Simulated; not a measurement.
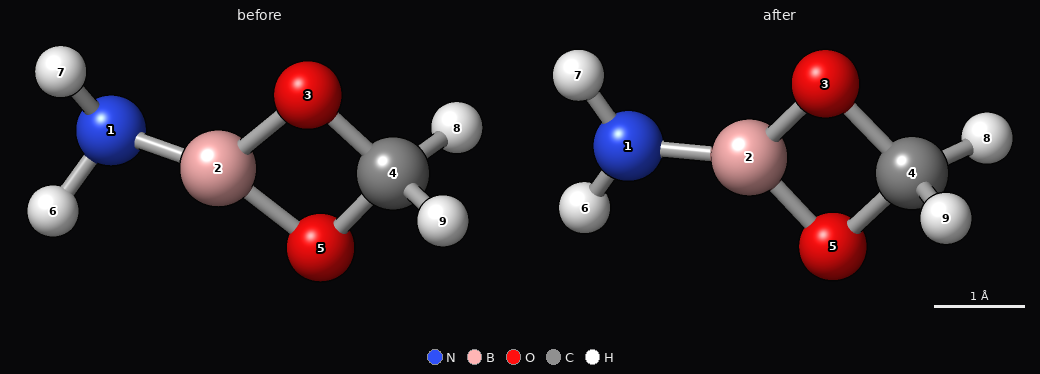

The structure of CH4BNO2 before (left) and after (right) a relaxation, at one scale.

Style: ball-and-stick. Shown at a tilt.

The run was meant to prepare an end point of a later path (inversion) calculation, from a guessed geometry; whether the relaxed structure still is that end point isn't judged here.

The calculation used RKS PBE0/def2-SVP.

Input file:
```yaml
crystal:
  periodic: [false, false, false]
  atoms:
    - { symbol: "N", position_ang: [0.1773, 1.3341, -1.3896] }
    - { symbol: B, position_ang: [0.4601, 0.4737, -0.2251] }
    - { symbol: O, position_ang: [0.6198, -1.0005, -0.1489] }
    - { symbol: C, position_ang: [0.0757, -0.9917, 1.0659] }
    - { symbol: O, position_ang: [-0.143, 0.3502, 1.1164] }
    - { symbol: H, position_ang: [0.45464, 2.37243, -1.1024] }
    - { symbol: H, position_ang: [0.8107, 1.10091, -2.16536] }
    - { symbol: H, position_ang: [-0.9435, -1.5045, 1.0008] }
    - { symbol: H, position_ang: [0.6592, -1.3646, 1.9286] }
basis:
  gaussian: { orbitals: def2-SVP }
hamiltonian:
  xc: pbe0
relax:
  f_tol: 0.015
  max_steps: 40
```

Command:
```bash
dft run input.yaml --threads 1 --pin off --max-ram 2048MiB --backend cpu --events-out ev --progress --plain --runs-dir out
```

**What changed between the two?**

After 5 geometry steps the energy has fallen by 132.3 kJ/mol. The largest force component goes from 4 to 0.01 eV/Å. The atom that moves furthest after the best rigid fit is N1 (0.37 Å). Largest moves by element: N 0.37 Å, B 0.20 Å, H 0.20 Å, O 0.16 Å, C 0.07 Å. Near-neighbour distances that change, for instance: N1–H6 1.112 → 1.009 Å, B2–O3 1.485 → 1.394 Å, O3–C4 1.331 → 1.417 Å, N1–B2 1.475 → 1.393 Å. Bond angles that change, for instance: B2–N1–H6 107.0° → 122.3°, O3–B2–O5 85.1° → 97.4°, B2–N1–H7 110.2° → 122.4°. The run took 26 s on 1 thread of Arm Neoverse V2, with other jobs on the host, peak memory 0.26 GiB.
